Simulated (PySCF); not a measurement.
**Frequency calculation of H2**

H2, computed with RKS-based B3LYP, H def2-SVP; non-relativistic Hamiltonian; density fitting (PySCF 2.14.0).

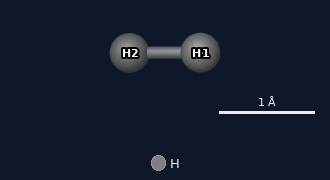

Figure 1. The input geometry (ball-and-stick view, seen at a tilt; atoms are numbered from 1 in the order of the input).

Input file
```python
from pyscf import gto, scf, dft
mol = gto.M(atom='''
H     -0.000000     0.000000    -0.380470
H      0.000000    -0.000000     0.380470''',
    basis={'H': 'def2-SVP'},
    charge=0, spin=0)
mf = dft.RKS(mol, xc='B3LYP')
mf.grids.atom_grid = (75, 302)
aux = {'H': 'def2-universal-JKFIT'}
mf = mf.density_fit(auxbasis=aux)
mf.conv_tol = 1e-09
mf.diis_space = 10
mf.max_cycle = 60
mf.verbose = 4
mf.kernel()
```

The script is an equivalent of the set-up of the self-consistent field. The run itself was carried out by a driver, which started from the orbitals of the step before it where there was one and computed the further properties.

Hardware: 2 threads of Arm Neoverse V2, 24 GiB of memory available, shared host.

Run as:
```bash
OMP_NUM_THREADS=2 python axn.py task.json out
```

The program's output
```
init E= -1.17383109269826
  HOMO = -0.425920584555139  LUMO = 0.0705911953628774  gap/eV = 13.51077
cycle= 1 E= -1.17383109269831  delta_E= -5.53e-14  |g|= 6.78e-08  |ddm|= 5.1e-07
  HOMO = -0.425920477525293  LUMO = 0.0705912434503453  gap/eV = 13.51077
Extra cycle  E= -1.17383109269832  delta_E= -4.66e-15  |g|= 1.3e-08  |ddm|= 9.76e-08
converged SCF energy = -1.17383109269832
```

Results in brief

```csv
quantity,value
outcome,converged
total energy,−1.173831 hartree
HOMO,−11.59 eV
LUMO,1.92 eV
zero-point energy,0.009953 hartree
dipole moment,0.00 D
"wavenumbers, lowest and highest",4369 cm⁻¹
wall time,0.6 s (CPU time 0.9 s)
peak memory,0.25 GiB
```
